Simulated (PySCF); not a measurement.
```xyz
4
charge 0, multiplicity 1
N    -0.5898   -1.2117    0.5494
H    -1.3371   -0.8766    1.1447
H    -0.7176   -2.2106    0.4445
H     0.2771   -1.0741    1.0539
```

Describe the molecule in this file.

The molecule is NH₃. This geometry has C3v symmetry. Coordination: 1 N trigonal pyramidal.

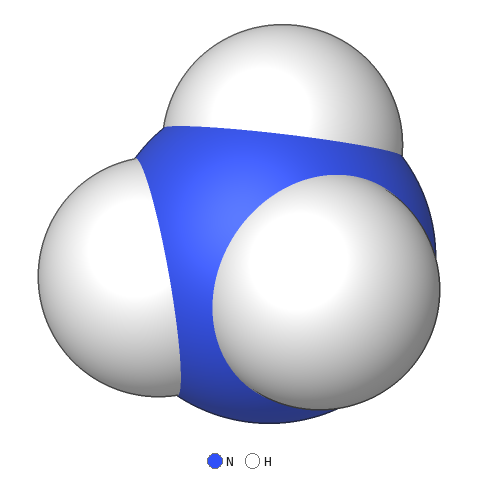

Source: calculation with PySCF.

The PBE0-D4/def2-TZVP vibrational analysis behind this (4 atoms in its input) took 5.7 s of wall time on 4 threads of Arm Neoverse V1. The host was shared with other jobs, which can slow a run.
